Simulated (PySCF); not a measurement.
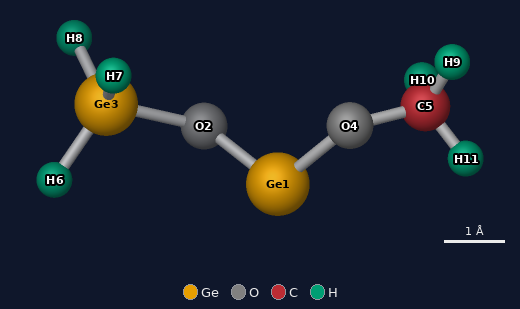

Figure 1. The structure as given in the input (ball-and-stick view, seen on its broad side; atoms are numbered from 1 in the order of the input). Sticks mark near contacts. Bond lengths as drawn: C–H 1.10 Å, C–O 1.40 Å, Ge–H 1.54 Å and Ge–O 1.80 to 1.81 Å.

CH6Ge2O2: EPR calculation

CH6Ge2O2, multiplicity 3, SMILES C[O][Ge][O][GeH3], computed with UKS B3LYP, IGLO-III on C O, def2-TZVP-core on Ge, pcH-1 on H, non-relativistic, mean-field spin-orbit, GIAO (PySCF 2.14.0).

### Input file
```
{"job": {"kind": "epr"}, "charge": 0, "multiplicity": 3}
Ge    -0.804245    -0.112697    -0.891843
O     -0.640062    -1.177314     0.544841
Ge     0.430278    -2.622615     0.614939
O      0.245279     1.366204    -0.856243
C     -0.241177     2.610799    -0.425639
H     -0.210322    -3.755042    -0.207681
H      1.818022    -2.257371     0.059081
H      0.485129    -2.982715     2.108219
H      0.631763     3.278155    -0.328043
H     -0.752883     2.556512     0.550901
H     -0.929031     3.067720    -1.158321
```

The first line tells a small driver script what to run in PySCF; the rest is the geometry in Å.

Run as:
```bash
OMP_NUM_THREADS=1 python <driver script> task.json out
```

### The program's output
```
UKS, coarse grid
  cycle   1  E = -4345.97682402  |g| = 2.02e+00
  cycle   2  E = -4344.46097954  |g| = 2.35e+00
  cycle   3  E = -4345.86287430  |g| = 1.12e+00
  cycle   4  E = -4346.31249776  |g| = 2.57e-01
  cycle   5  E = -4346.31466478  |g| = 1.76e-01
  cycle   6  E = -4346.32255181  |g| = 9.47e-02
  cycle   7  E = -4346.32562761  |g| = 9.06e-03
  cycle   8  E = -4346.32566630  |g| = 3.14e-03
  cycle   9  E = -4346.32567611  |g| = 1.36e-03
  cycle  10  E = -4346.32567562  |g| = 7.70e-04
UKS, final grid
  cycle   1  E = -4346.32573537  |g| = 6.08e-04
  cycle   2  E = -4346.32573487  |g| = 1.35e-03
  cycle   3  E = -4346.32573556  |g| = 1.98e-04
  cycle   4  E = -4346.32573558  |g| = 9.67e-05
  cycle   5  E = -4346.32573559  |g| = 6.75e-05
  cycle   6  E = -4346.32573560  |g| = 2.53e-05
E = -4346.32573560 Eh   <S^2> = 2.0055 (exact 2.0000)
g shifts (ppm)      1          2          3
  rmc          -215       -215       -215
  gc             45         30        -11
  oz_so      -22426     -12455       2708
  total      -22596     -12640       2482
hyperfine (MHz)  atom isotope    a_iso     a_fc   dipolar eigenvalues
    0  73Ge    -238.82    -242.90    -35.50      7.19     28.30
    1   17O     -28.69     -28.51    -32.39     10.47     21.92
    2  73Ge      -9.87      -9.89     -0.66      0.25      0.42
    3   17O     -26.88     -26.64    -44.43     19.36     25.07
    4   13C      17.50      17.51     -1.70     -1.45      3.15
    5    1H      -1.12      -1.12     -1.60     -1.05      2.64
    6    1H      -1.49      -1.50     -1.87     -0.99      2.86
    7    1H      13.02      13.04     -1.16     -0.85      2.02
    8    1H      23.36      23.38     -2.55     -1.13      3.68
    9    1H      -1.45      -1.46     -3.28     -0.87      4.15
   10    1H       8.44       8.44     -2.91     -1.56      4.47
zero-field splitting (cm-1)  D = -3.9409  E = -1.0228  (spin-spin -0.1364, spin-orbit -4.0331)
```

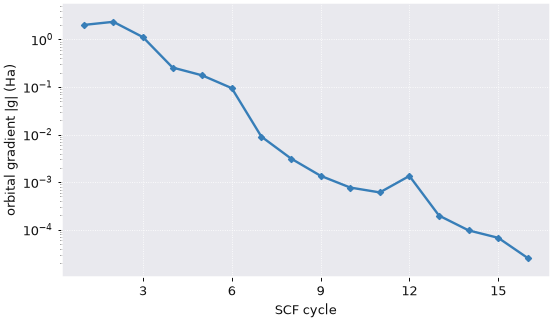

Figure 2. Convergence of the self-consistent field: orbital gradient |g| against the SCF cycle. All cycles printed in the log are drawn one after another.

### Key numbers

- outcome: converged
- total energy: −4346.325736 hartree
- ⟨S²⟩: 2.005
- isotropic g: 1.9914
- hardware: 1 CPU thread, shared host
- wall time: 8.1 min
- peak memory: 1.3 GiB

Hardware: one thread of Arm Neoverse V1. The machine was shared with other jobs.
